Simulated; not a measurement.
# Minibands of GaN/AlN superlattices, part 5 of 7

Aim: gap, minibands and decay constants of GaN/AlN superlattices of several periods. The crystals are GaN zinc blende(001) and AlN zinc blende(001), on a common net of side 3.217 Å (+0.0 % and +3.4 % against typed lattice constants near PBE's). Layer spacings come from each crystal relaxed along the normal on that net, and the joins take bond lengths estimated from both crystals. The stacks are then relaxed. The first steps treat the bulk crystals alone.

PBE DFT, plane waves, PAW files (the session's first sound run).

So far, gap on path (eV): step 3 (the bulk crystal and its band edges, strain 0, crystal GaN zinc blende(001)) 1.54; step 5 (the bulk crystal and its band edges, strain 0.0341, crystal AlN zinc blende(001)) 2.96; step 7 (band edges of the superlattice, atomic layers of each crystal 2×2, k-mesh 8×8×6) 2.57; step 10 (band edges of the superlattice, atomic layers of each crystal 4×4, k-mesh 8×8×4) 2.45; step 13 (band edges of the superlattice, atomic layers of each crystal 6×6, k-mesh 8×8×2) 2.39.

**15. Relaxation, stack GaN 8 / AlN 8, atomic layers of each crystal 8×8**

This step: PBE DFT, plane waves, PAW files.

System of this step: GaN (8) / AlN (8). The cell holds 16 atoms: 8 N, 4 Ga and 4 Al. Its edges and angles: a = 3.217 Å, b = 3.217 Å, c = 17.563 Å, α = 90.0°, β = 90.0°, γ = 90.0°. Regions: 0: GaN, 8 atoms (4 N and 4 Ga); 1: AlN, 8 atoms (4 N and 4 Al). The structure's axis is c.

The stack is relaxed at a fixed cell, since the spacings at the joins were only estimated. The total length stays as laid.

input.yaml

```yaml
crystal:
  lattice:
    - [3.2173358544, 0.0, 0.0]
    - [0.0, 3.2173358544, 0.0]
    - [0.0, 0.0, 17.5631772788]
  atoms:
    - { symbol: "N", position: [0.5, 0.0, 0.0] }
    - { symbol: Ga, position: [0.5, 0.5, 0.0647221144] }
    - { symbol: "N", position: [0.0, 0.5, 0.1294442289] }
    - { symbol: Ga, position: [0.0, 0.0, 0.1941663433] }
    - { symbol: "N", position: [0.5, 0.0, 0.2588884577] }
    - { symbol: Ga, position: [0.5, 0.5, 0.3236105722] }
    - { symbol: "N", position: [0.0, 0.5, 0.3883326866] }
    - { symbol: Ga, position: [0.0, 0.0, 0.453054801] }
    - { symbol: "N", position: [0.5, 0.0, 0.5160821965] }
    - { symbol: Al, position: [0.5, 0.5, 0.5763536723] }
    - { symbol: "N", position: [0.0, 0.5, 0.636625148] }
    - { symbol: Al, position: [0.0, 0.0, 0.6968966237] }
    - { symbol: "N", position: [0.5, 0.0, 0.7571680995] }
    - { symbol: Al, position: [0.5, 0.5, 0.8174395752] }
    - { symbol: "N", position: [0.0, 0.5, 0.877711051] }
    - { symbol: Al, position: [0.0, 0.0, 0.9379825267] }
kpoints:
  mp_grid: { grid: [8, 8, 2] }
scf:
  occupations: { method: fixed }
  max_iter: 120
hamiltonian:
  xc: pbe
output:
  eigenvalues: false
  forces: true
relax:
  f_tol: 0.02
  max_steps: 40
```

Run with:

```bash
$ dft run input.yaml --threads 8 --pin off --max-ram 20480MiB --backend cpu --events-out ev --progress --plain --runs-dir out
```

Numbers of over 12 decimals in the logs are rounded to 6 here.

Output:

```text
[...]
Crystal: 16 atoms, lattice volume = 181.801 Å³
Basis set: ecut = 420 eV, 3539 PW (Γ), exchange–correlation on 48×48×240 points (8 copies of the dense FFT grid, shifted against one another)
Bands: 68, of which v1, the nominal top of the filled ones, is band 52 counted from 1 (51 counted from 0)
Symmetry: 4 space group operations
[...]
k-points: 50 of 128
[...]
- { symbol: Ga, position: [0.0, 0.0, 0.452351] }
    - { symbol: N, position: [0.500000, 0.0, 0.517731] }
    - { symbol: Al, position: [0.500000, 0.500000, 0.577255] }
    - { symbol: N, position: [0.0, 0.500000, 0.637418] }
    - { symbol: Al, position: [0.0, 0.0, 0.697723] }
    - { symbol: N, position: [0.500000, 0.0, 0.758012] }
    - { symbol: Al, position: [0.500000, 0.500000, 0.818303] }
    - { symbol: N, position: [0.0, 0.500000, 0.878615] }
    - { symbol: Al, position: [0.0, 0.0, 0.938790] }
[...]
[key lines of the parts left out:]
SCF converged after 3 iterations
Free energy (F): -20368.340327 eV
Fermi energy:    8.033675 eV
```

The job ended after 13 s (8 threads of Arm Neoverse V2, shared host; peak memory 1.1 GiB).

The steps of the relaxation:

```csv
step,energy less that of the first step (eV),largest force component (eV/Å)
1,0.0000,0.6014
2,-0.0187,0.2733
3,-0.0228,0.0046
4,-0.0228,0.0047
```

The run keeps the 4 symmetry operations that it works with, so distortions that break them were not tested.

The atoms that moved most (Å):

```csv
atom,dx,dy,dz,length
N1,0.000,0.000,-0.029,0.029
N9,0.000,0.000,0.029,0.029
Ga2,0.000,0.000,-0.018,0.018
N15,0.000,0.000,0.016,0.016
Al10,0.000,0.000,0.016,0.016
Al14,0.000,0.000,0.015,0.015
Ga4,0.000,0.000,-0.015,0.015
N7,0.000,0.000,-0.015,0.015
```

The relaxed structure:

```cif
data_structure
_symmetry_space_group_name_H-M 'P 1'
_symmetry_Int_Tables_number 1
_cell_length_a 3.2173
_cell_length_b 3.2173
_cell_length_c 17.5632
_cell_angle_alpha 90.000
_cell_angle_beta 90.000
_cell_angle_gamma 90.000
_cell_volume 181.80
loop_
_atom_site_label
_atom_site_type_symbol
_atom_site_fract_x
_atom_site_fract_y
_atom_site_fract_z
_atom_site_occupancy
N1 N 0.50000 0.00000 0.99833 1
Ga2 Ga 0.50000 0.50000 0.06372 1
N3 N 0.00000 0.50000 0.12860 1
Ga4 Ga 0.00000 0.00000 0.19332 1
N5 N 0.50000 0.00000 0.25805 1
Ga6 Ga 0.50000 0.50000 0.32278 1
N7 N 0.00000 0.50000 0.38748 1
Ga8 Ga 0.00000 0.00000 0.45235 1
N9 N 0.50000 0.00000 0.51773 1
Al10 Al 0.50000 0.50000 0.57725 1
N11 N 0.00000 0.50000 0.63742 1
Al12 Al 0.00000 0.00000 0.69772 1
N13 N 0.50000 0.00000 0.75801 1
Al14 Al 0.50000 0.50000 0.81830 1
N15 N 0.00000 0.50000 0.87861 1
Al16 Al 0.00000 0.00000 0.93879 1
```

The largest force component on a free atom ends at 0.0047 eV/Å.

**16. Band edges of the superlattice, atomic layers of each crystal 8×8, k-mesh 8×8×2**

Another period, with its own band edges.

input.yaml

```yaml
crystal:
  lattice:
    - [3.2173358544, 0.0, 0.0]
    - [0.0, 3.2173358544, 0.0]
    - [0.0, 0.0, 17.5631772788]
  atoms:
    - { symbol: "N", position: [0.5, 0.0, -0.001671192] }
    - { symbol: Ga, position: [0.5, 0.5, 0.0637243022] }
    - { symbol: "N", position: [0.0, 0.5, 0.1286042807] }
    - { symbol: Ga, position: [0.0, 0.0, 0.1933159848] }
    - { symbol: "N", position: [0.5, 0.0, 0.2580478676] }
    - { symbol: Ga, position: [0.5, 0.5, 0.3227774152] }
    - { symbol: "N", position: [0.0, 0.5, 0.3874824319] }
    - { symbol: Ga, position: [0.0, 0.0, 0.452350534] }
    - { symbol: "N", position: [0.5, 0.0, 0.5177313592] }
    - { symbol: Al, position: [0.5, 0.5, 0.5772547871] }
    - { symbol: "N", position: [0.0, 0.5, 0.6374177259] }
    - { symbol: Al, position: [0.0, 0.0, 0.6977227424] }
    - { symbol: "N", position: [0.5, 0.0, 0.7580118629] }
    - { symbol: Al, position: [0.5, 0.5, 0.8183033375] }
    - { symbol: "N", position: [0.0, 0.5, 0.8786146634] }
    - { symbol: Al, position: [0.0, 0.0, 0.9387899944] }
kpoints:
  mp_grid: { grid: [8, 8, 2] }
  band_path: { path: [VBM, CBM], npoints: 24 }
scf:
  occupations: { method: fixed }
  max_iter: 120
hamiltonian:
  xc: pbe
output:
  eigenvalues: true
  write_potential: true
  write_density: true
  volumetric_format: npy
```

Output:

```text
[...]
Crystal: 16 atoms, lattice volume = 181.801 Å³
Basis set: ecut = 420 eV, 3539 PW (Γ)
Bands: 68, of which v1, the nominal top of the filled ones, is band 52 counted from 1 (51 counted from 0)
Symmetry: 4 space group operations
[...]
k-points: 50 of 128
[...]
--- Band table (eV; the first three rows and the last of 50) ---
  k-point 0: bands = [... 48 lower, 7.5106, 7.9972, 8.0337, 8.0337, 10.2941, 11.0764, 11.7607, 11.9914, ... 12 higher]
  k-point 1: bands = [... 48 lower, 7.5974, 7.7281, 8.0212, 8.0212, 10.5151, 11.1277, 11.2833, 11.6191, ... 12 higher]
  k-point 2: bands = [... 48 lower, 7.5896, 7.7299, 7.8603, 8.0005, 11.0196, 11.6020, 12.0515, 12.4219, ... 12 higher]
  k-point 49: bands = [... 48 lower, 5.7616, 5.7900, 5.7900, 5.8328, 11.4152, 11.5157, 11.7689, 11.8429, ... 12 higher]
[key lines of the parts left out:]
SCF converged after 7 iterations
Free energy (F): -20368.340283 eV
Fermi energy:    8.033714 eV
```

Run time: 27 s. Hardware: 8 threads; peak memory 1.2 GiB; 3.6 min of CPU time.

The searched edges give 2.26 eV, as on the mesh.

Between step 7 and this run (16 atoms and atomic layers of each crystal 8×8) the value for the gap on path moves from 2.57 eV to 2.26 eV.

**17. Minibands and complex bands along the stacking, atomic layers of each crystal 8×8, k-mesh 8×8×2**

This step: PBE DFT, plane waves, PAW files; complex bands by layer matching along the plane's normal.

The whole cell is now the period, so open channels are minibands and Im kz is the decay through the stack.

Edit input.yaml of step 16 so:

```diff
@@ -24,3 +24,2 @@
   mp_grid: { grid: [8, 8, 2] }
-  band_path: { path: [VBM, CBM], npoints: 24 }
 scf:
@@ -32,4 +31,6 @@
   eigenvalues: true
-  write_potential: true
-  write_density: true
-  volumetric_format: npy
+  transmission:
+    leads: [[0, 0]]
+    kpoints: [[0.0, 0.0], [0.5, 0.0]]
+    e_range: [-1.5, 3.76]
+    de: 0.08
```

Output:

```text
[...]
Crystal: 16 atoms, lattice volume = 181.801 Å³
Basis set: ecut = 420 eV, 3539 PW (Γ)
Bands: 68, of which v1, the nominal top of the filled ones, is band 52 counted from 1 (51 counted from 0)
Symmetry: 4 space group operations
[...]
k-points: 50 of 128
[...]
k-point 49: bands = [... 48 lower, 5.7616, 5.7900, 5.7900, 5.8328, 11.4152, 11.5157, 11.7689, 11.8429, ... 12 higher]
--- Transmission ---
  basis      : 89 plane waves across, 23 finite elements along
  points     : 2, as listed
[...]
crystal 0  : N8Al4Ga4, at the sites [0, 0], period 17.5632 Å: whole cells are its period
[...]
channels       : 0.000000e0 a spin
[...]
slowest decay  : 0.1837 /Å at (0.0000, 0.0000)
[key lines of the parts left out:]
SCF converged after 7 iterations
Free energy (F): -20368.340283 eV
Fermi energy:    8.033714 eV
```

It took 9.1 s on 8 threads; peak memory 1.1 GiB; 67 s of CPU time.

Lower lead, k parallel (0, 0); values up to 1.026 1/Å, a degenerate pair printed once or twice; energies at which all values exceed this have no row. Table of Im kz of the slowest decaying states by energy, zero at the highest filled level on the SCF mesh:

```csv
energy (eV),decay 1 (Å⁻¹),decay 2 (Å⁻¹),decay 3 (Å⁻¹),decay 4 (Å⁻¹)
-1.500,0.0161,0.0161,0.796,-
-1.020,0.0159,0.0159,0.754,-
-0.460,0.0522,0.703,-,-
0.020,0.0605,0.133,0.133,0.657
0.500,0.157,0.406,0.608,-
0.980,0.183,0.514,0.514,0.554
1.460,0.176,0.493,0.587,0.587
2.020,0.117,0.408,0.649,0.649
2.500,0.0286,0.311,0.689,0.689
2.980,0.0750,0.124,0.719,0.719
3.460,0.0825,0.743,0.743,-
```

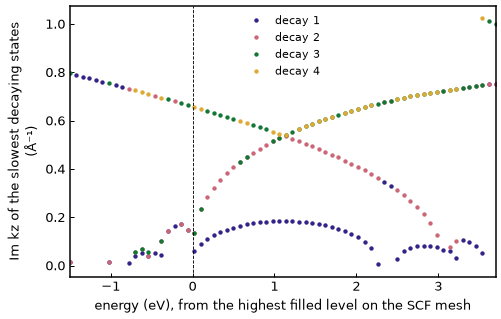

Im kz of the slowest decaying states against energy.

At the listed wavevectors the last open channel is at -0.06 eV and the next at +2.34 eV on the grid. At +1.14 eV, the grid energy nearest the filling level (the middle of the gap on the SCF mesh), the slowest state at the listed wavevectors decays with κ = 0.184 Å⁻¹, its amplitude falling by e over 5.4 Å.

**18. Relaxing the interfaces, stack GaN 10 / AlN 10, atomic layers of each crystal 10×10**

This step: PBE DFT, plane waves, PAW files.

System of this step: GaN (10) / AlN (10). The cell holds 20 atoms: 10 N, 5 Ga and 5 Al. Cell: a = 3.217 Å, b = 3.217 Å, c = 21.954 Å, α = 90.0°, β = 90.0°, γ = 90.0°. Regions: 0: GaN, 10 atoms (5 N and 5 Ga); 1: AlN, 10 atoms (5 N and 5 Al). The structure's axis is c.

The stack is relaxed at a fixed cell, since the spacings at the joins were only estimated. The total length stays as laid.

input.yaml

```yaml
crystal:
  lattice:
    - [3.2173358544, 0.0, 0.0]
    - [0.0, 3.2173358544, 0.0]
    - [0.0, 0.0, 21.9537464448]
  atoms:
    - { symbol: "N", position: [0.5, 0.0, 0.0] }
    - { symbol: Ga, position: [0.5, 0.5, 0.0517782226] }
    - { symbol: "N", position: [0.0, 0.5, 0.1035564451] }
    - { symbol: Ga, position: [0.0, 0.0, 0.1553346677] }
    - { symbol: "N", position: [0.5, 0.0, 0.2071128903] }
    - { symbol: Ga, position: [0.5, 0.5, 0.2588911128] }
    - { symbol: "N", position: [0.0, 0.5, 0.3106693354] }
    - { symbol: Ga, position: [0.0, 0.0, 0.362447558] }
    - { symbol: "N", position: [0.5, 0.0, 0.4142257805] }
    - { symbol: Ga, position: [0.5, 0.5, 0.4660040031] }
    - { symbol: "N", position: [0.0, 0.5, 0.5164264366] }
    - { symbol: Al, position: [0.0, 0.0, 0.5646441117] }
    - { symbol: "N", position: [0.5, 0.0, 0.6128617868] }
    - { symbol: Al, position: [0.5, 0.5, 0.6610794619] }
    - { symbol: "N", position: [0.0, 0.5, 0.709297137] }
    - { symbol: Al, position: [0.0, 0.0, 0.7575148121] }
    - { symbol: "N", position: [0.5, 0.0, 0.8057324872] }
    - { symbol: Al, position: [0.5, 0.5, 0.8539501623] }
    - { symbol: "N", position: [0.0, 0.5, 0.9021678374] }
    - { symbol: Al, position: [0.0, 0.0, 0.9503855125] }
kpoints:
  mp_grid: { grid: [8, 8, 2] }
scf:
  occupations: { method: fixed }
  max_iter: 120
hamiltonian:
  xc: pbe
output:
  eigenvalues: false
  forces: true
relax:
  f_tol: 0.02
  max_steps: 40
```

Output:

```text
[...]
Crystal: 20 atoms, lattice volume = 227.249 Å³
Basis set: ecut = 420 eV, 4457 PW (Γ), exchange–correlation on 48×48×300 points (8 copies of the dense FFT grid, shifted against one another)
Bands: 85, of which v1, the nominal top of the filled ones, is band 65 counted from 1 (64 counted from 0)
Symmetry: 4 space group operations
[...]
k-points: 50 of 128
[...]
- { symbol: N, position: [0.0, 0.5, 0.517736] }
    - { symbol: Al, position: [0.0, 0.0, 0.565363] }
    - { symbol: N, position: [0.5, 0.0, 0.613488] }
    - { symbol: Al, position: [0.5, 0.5, 0.661720] }
    - { symbol: N, position: [0.0, 0.5, 0.709951] }
    - { symbol: Al, position: [0.0, 0.0, 0.758179] }
    - { symbol: N, position: [0.5, 0.0, 0.806413] }
    - { symbol: Al, position: [0.5, 0.5, 0.854647] }
    - { symbol: N, position: [0.0, 0.5, 0.902890] }
    - { symbol: Al, position: [0.0, 0.0, 0.951030] }
[...]
[key lines of the parts left out:]
SCF converged after 3 iterations
Free energy (F): -25460.422580 eV
Fermi energy:    8.079552 eV
```

The job ended after 23 s (8 threads; peak memory 1.4 GiB).

The largest force component on a free atom ends at 0.0046 eV/Å.

**19. Band edges of the superlattice, atomic layers of each crystal 10×10, k-mesh 8×8×2**

Another period, with its own band edges.

input.yaml

```yaml
crystal:
  lattice:
    - [3.2173358544, 0.0, 0.0]
    - [0.0, 3.2173358544, 0.0]
    - [0.0, 0.0, 21.9537464448]
  atoms:
    - { symbol: "N", position: [0.5, 0.0, -0.001323982] }
    - { symbol: Ga, position: [0.5, 0.5, 0.0509780515] }
    - { symbol: "N", position: [0.0, 0.5, 0.1028799597] }
    - { symbol: Ga, position: [0.0, 0.0, 0.1546516522] }
    - { symbol: "N", position: [0.5, 0.0, 0.2064384324] }
    - { symbol: Ga, position: [0.5, 0.5, 0.2582254708] }
    - { symbol: "N", position: [0.0, 0.5, 0.3100148677] }
    - { symbol: Ga, position: [0.0, 0.0, 0.3617934812] }
    - { symbol: "N", position: [0.5, 0.0, 0.4135574601] }
    - { symbol: Ga, position: [0.5, 0.5, 0.4654473201] }
    - { symbol: "N", position: [0.0, 0.5, 0.5177364293] }
    - { symbol: Al, position: [0.0, 0.0, 0.5653632213] }
    - { symbol: "N", position: [0.5, 0.0, 0.6134878443] }
    - { symbol: Al, position: [0.5, 0.5, 0.6617196204] }
    - { symbol: "N", position: [0.0, 0.5, 0.7099506866] }
    - { symbol: Al, position: [0.0, 0.0, 0.758179421] }
    - { symbol: "N", position: [0.5, 0.0, 0.8064133145] }
    - { symbol: Al, position: [0.5, 0.5, 0.8546470248] }
    - { symbol: "N", position: [0.0, 0.5, 0.9028895854] }
    - { symbol: Al, position: [0.0, 0.0, 0.9510299] }
kpoints:
  mp_grid: { grid: [8, 8, 2] }
  band_path: { path: [VBM, CBM], npoints: 24 }
scf:
  occupations: { method: fixed }
  max_iter: 120
hamiltonian:
  xc: pbe
output:
  eigenvalues: true
  write_potential: true
  write_density: true
  volumetric_format: npy
```

Output:

```text
[...]
Crystal: 20 atoms, lattice volume = 227.249 Å³
Basis set: ecut = 420 eV, 4457 PW (Γ)
Bands: 85, of which v1, the nominal top of the filled ones, is band 65 counted from 1 (64 counted from 0)
Symmetry: 4 space group operations
[...]
k-points: 50 of 128
[...]
--- Band table (eV; the first three rows and the last of 50) ---
  k-point 0: bands = [... 61 lower, 7.6826, 8.0159, 8.0795, 8.0796, 10.2319, 10.9967, 11.3831, 11.6352, ... 16 higher]
  k-point 1: bands = [... 61 lower, 7.7083, 7.8644, 8.0765, 8.0765, 10.3310, 11.0244, 11.0920, 11.5131, ... 16 higher]
  k-point 2: bands = [... 61 lower, 7.6756, 7.8303, 7.9248, 8.0450, 10.9572, 11.5162, 11.7252, 12.1582, ... 16 higher]
  k-point 49: bands = [... 61 lower, 5.8426, 5.8605, 5.8624, 5.8624, 11.3221, 11.3223, 11.6775, 11.6776, ... 16 higher]
[key lines of the parts left out:]
SCF converged after 7 iterations
Free energy (F): -25460.422528 eV
Fermi energy:    8.079590 eV
```

Wall time 52 s (8 threads); peak memory 1.6 GiB; 6.8 min of CPU time.

Levels at VBM (eV): -5.63, -5.01, -4.63, -3.93, -3.81, -2.59, -2.58, -2.58, -2.57, -2.39, -2.39, -2.32, -2.32, -1.89, -1.89, -1.82, -1.82, -1.23, -1.23, -1.14, -1.12, -1.12, -1.11, -0.70, -0.70, -0.40, -0.40, -0.06, 0.00, 0.00, 2.15, 2.92, 3.30, 3.56, 3.73, 3.74, 4.58, 4.59, 5.00, 5.14.

The searched edges give 2.15 eV, as on the mesh.

Between step 7 and this run (20 atoms and atomic layers of each crystal 10×10) the value for the gap on path moves from 2.57 eV to 2.15 eV.

**20. Minibands and complex bands along the stacking, atomic layers of each crystal 10×10, k-mesh 8×8×2**

This step: PBE DFT, plane waves, PAW files; complex bands by layer matching along the plane's normal.

The whole cell is now the period, so open channels are minibands and Im kz is the decay through the stack.

Edit input.yaml of step 19 so:

```diff
@@ -28,3 +28,2 @@
   mp_grid: { grid: [8, 8, 2] }
-  band_path: { path: [VBM, CBM], npoints: 24 }
 scf:
@@ -36,4 +35,6 @@
   eigenvalues: true
-  write_potential: true
-  write_density: true
-  volumetric_format: npy
+  transmission:
+    leads: [[0, 0]]
+    kpoints: [[0.0, 0.0], [0.5, 0.0]]
+    e_range: [-1.5, 3.65]
+    de: 0.07
```

Output:

```text
[...]
Crystal: 20 atoms, lattice volume = 227.249 Å³
Basis set: ecut = 420 eV, 4457 PW (Γ)
Bands: 85, of which v1, the nominal top of the filled ones, is band 65 counted from 1 (64 counted from 0)
Symmetry: 4 space group operations
[...]
k-points: 50 of 128
[...]
k-point 49: bands = [... 61 lower, 5.8426, 5.8605, 5.8624, 5.8624, 11.3221, 11.3223, 11.6775, 11.6776, ... 16 higher]
--- Transmission ---
  basis      : 89 plane waves across, 28 finite elements along
  points     : 2, as listed
[...]
crystal 0  : N10Al5Ga5, at the sites [0, 0], period 21.9537 Å: whole cells are its period
[...]
channels       : 0.000000e0 a spin
[...]
slowest decay  : 0.1837 /Å at (0.0000, 0.0000)
[key lines of the parts left out:]
SCF converged after 7 iterations
Free energy (F): -25460.422528 eV
Fermi energy:    8.079590 eV
```

It took 16 s on 8 threads; peak memory 1.5 GiB; 2 min of CPU time.

At the listed wavevectors the last open channel is at -0.10 eV and the next at +2.21 eV on the grid. At +1.09 eV, the grid energy nearest the filling level (the middle of the gap on the SCF mesh), the slowest state at the listed wavevectors decays with κ = 0.184 Å⁻¹, its amplitude falling by e over 5.4 Å.

[end of part 5 of 7]

[Logs are printed without paths, hosts, clocks, repeated set-up lines and the standing remarks that a program may print on its own settings, such as how far it seeks lower states.]

[Hosts, paths, dates, database ids (printed as entryN), source tags and the programs' standing remarks are cut or masked in the printed files.]
